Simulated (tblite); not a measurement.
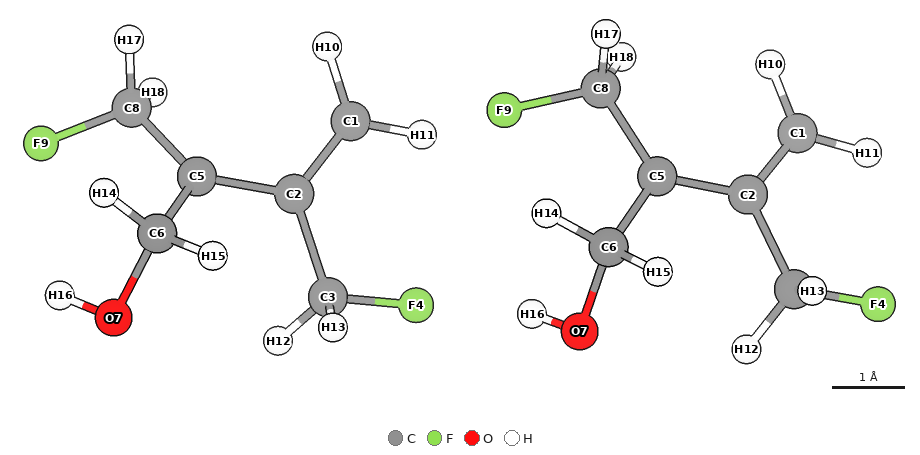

Two geometries of C6H9F2O (multiplicity 2), drawn at one scale. One is the start of a relaxation, the other its converged end. A ball-and-stick model, seen at a tilt.

All numbers below come from GFN2-xTB geometry optimisation, gas phase in tblite. 

> Which of the two is the end point?

The right one is the relaxed one. The atom that moves furthest after the best rigid fit is H10 (0.85 Å). By element the largest moves are H 0.85 Å, F 0.53 Å, C 0.51 Å, O 0.44 Å. Some distances before and after: C2–C5 1.457 → 1.398 Å, O7–H16 0.992 → 0.965 Å, C8–F9 1.359 → 1.381 Å, C1–H10 1.091 → 1.073 Å. Bond angles that change, for instance: C5–C6–O7 108.3° → 112.4°, C1–C2–C5 121.3° → 125.0°, O7–C6–H15 107.9° → 105.1°. Groups turn about C2–C5 by about 40°. Over 93 geometry steps the energy falls by 32.1 kJ/mol. Cost: 0.66 s on 1 thread of Arm Neoverse V1 (shared host).
